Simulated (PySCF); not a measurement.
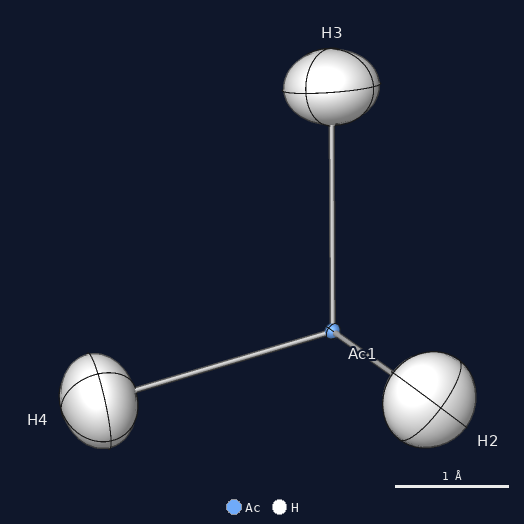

Displacement ellipsoids at the 50 % level, enlarged 2 times, from the internal vibrations of the free molecule (harmonic, no overall translation or rotation; no half-axis is drawn under 0.075 Å). Charge 0, singlet. Vibrations computed with RKS-based PBE0, Ac Stuttgart RSC 1997 with ECP60, H def2-TZVP; scalar-relativistic core potentials; density fitting (PySCF 2.14.0). Temperature: 0 K (zero-point motion alone).

List U_eq and the three principal root-mean-square amplitudes for each kind of atom.

```json
{"atom": "Ac1", "U_eq (Å²)": "< 0.00001", "rms amplitudes (Å)": "0.001, 0.001, 0.002"}
{"atom": "H2, H3, H4", "U_eq (Å²)": "0.0172", "rms amplitudes (Å)": "0.111, 0.138, 0.142"}
```

The search tried a few shapes and spins; others may lie lower.

The PySCF run behind this (4 atoms in its input) needed 22 s of wall time on 4 threads (processor not recorded).
